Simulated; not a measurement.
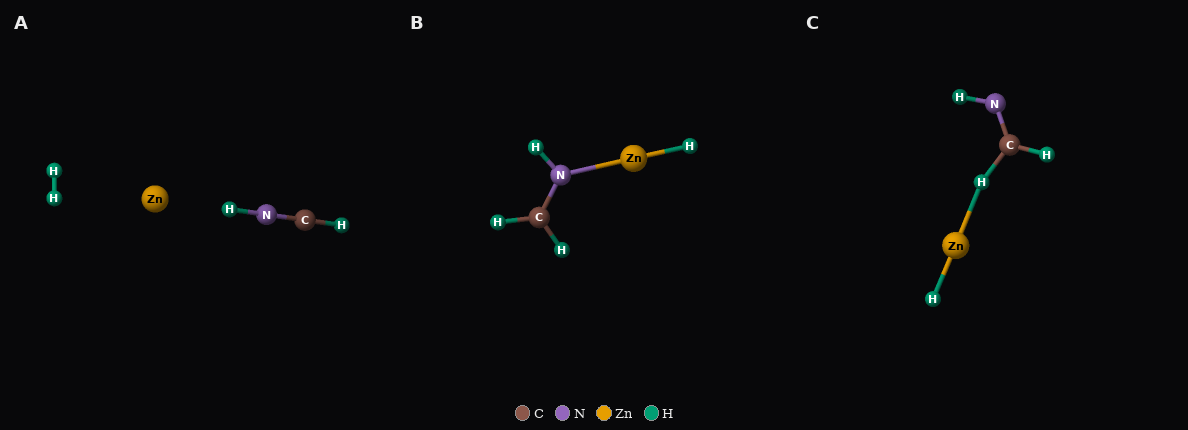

3 stationary structures of one formula. State: charge +1, singlet. Geometries: PBE0-D4/def2-TZVP. Electronic energies: r2SCAN-D4/def2-TZVPP, without zero-point energy. No frequency run is at hand to confirm each as a minimum. Each is one conformer, not always the lowest.

Question: Rank them by energy, lowest first.

Answer: B is lowest (Cs); C lies 2.330 eV above it (Cs), A lies 2.858 eV above it.

Run times: 3 timed runs behind this (r2SCAN-D4/def2-TZVPP; inputs of 7 atoms) took 4.2 to 5.5 s of wall time each, on 2 threads of Arm Neoverse V1. The hosts were shared with other jobs. The program was a development build.
